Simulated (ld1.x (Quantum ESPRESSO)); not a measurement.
| Quantity | Value |
| --- | --- |
| Element | K (Z = 19) |
| Generator | ld1.x (Quantum ESPRESSO) 7.5 |
| Type | PAW |
| Functional | PBEsol |
| Relativity | scalar-relativistic |
| Frozen core | [Ne] 3s2 |
| Valence charge | 7 |
| Reference configuration | 3p6 3d1 4s0 4p0 |
| Partial waves | 4s (bound, empty): rcutus 4.05 bohr; 4s channel at 0.7 Ry: rcutus 4.05 bohr; 3p (bound): rcutus 2.20 bohr; 4p (bound, empty): rcutus 2.20 bohr; 3d (bound): rcutus 4.55 bohr; 3d channel at 0.85 Ry: rcutus 4.55 bohr |
| Local potential | all-electron potential smoothed inside 2.00 bohr (lloc = -1) |
| Core correction | Bessel-smoothed model core inside 1.18 bohr |
| Augmentation charge | BG, radius 1.85 bohr |

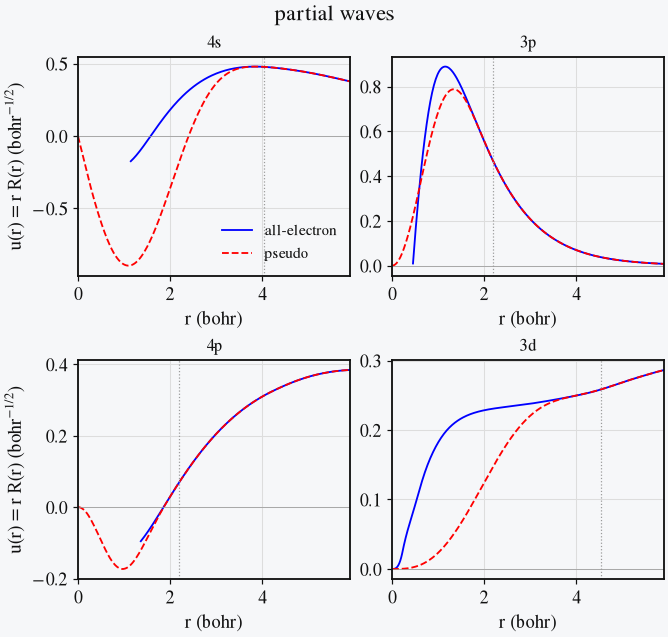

Pseudo-waves (dashed) against the all-electron radial functions (solid). Dotted lines mark the matching radii. The all-electron curves start outside the innermost oscillations, which aren't drawn.

Pseudo-waves: 4s has a node at about 2.4 bohr; 3p has no node; 4p has a node at about 1.9 bohr; 3d has no node. A node in 4p is allowed, since a lower shell of the same l is also in the valence. The node in 4s is a flaw: the lowest valence state of a channel should be nodeless.

- Cutoffs needed: 15 Ry and 25 Ry (the cutoffs, on a coarse ladder, from which the occupation-weighted sum of valence levels, in a spherical-Bessel basis at the reference potential, stays within 10 and 1 mRy of its value at 400 Ry)
- Ghost test: ghost state below the valence levels: s at -25.6 eV (spherical-Bessel basis up to 400 Ry, 20 bohr box)
- Configuration tests: test run stopped at test 6 of 6 (negative rho), 3 before it not solved
- Lowest eigenvalue of the overlap operator: 0.0034 (s channel)

Run time: the calculation behind this needed 3.2 s (wall time) on one thread (processor not recorded).
